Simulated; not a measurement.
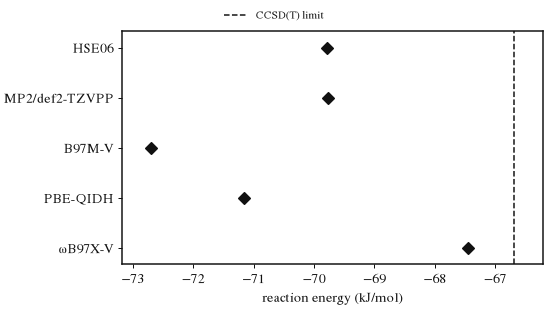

Electronic reaction energy of CH₇GeN (N[CH2][GeH3]) + BNH₄S (NBS) → BGeNH₆S (NB[S][GeH3]) + CH₅N (CN) (SMILES in brackets) at several levels (functionals in def2-TZVPP unless a basis is named), isolated molecules at PBE0-D4 triple-zeta geometries, minima by their frequencies, no zero-point or thermal terms. The line is frozen-core CCSD(T) at the basis limit (MP2 extrapolated from triple and quadruple zeta, plus CCSD(T) less MP2 in a smaller set). PBE-QIDH holds a correlation term that converges slowly with the basis, so part of the distance to the limit is basis error. No dispersion term is added to HSE06 and PBE-QIDH. The distance of MP2/def2-TZVPP to the limit includes basis error.

> What do zero-point energy and temperature add?

Zero-point change 6.6 kJ/mol; at 298.15 K and 1 bar the CCSD(T) limit plus thermal terms gives an enthalpy of reaction of −58.8 and a free energy of −61.0 kJ/mol (harmonic PBE0-D4 modes, ideal gas).

> What range do the values span, the line included?

From −72.7 kJ/mol (B97M-V) to −66.7 kJ/mol (CCSD(T) limit).

Note: no scalar relativity up to krypton; outer-core shells are correlated without core-valence functions, which makes the correlated values less sure; one conformer of each flexible molecule.
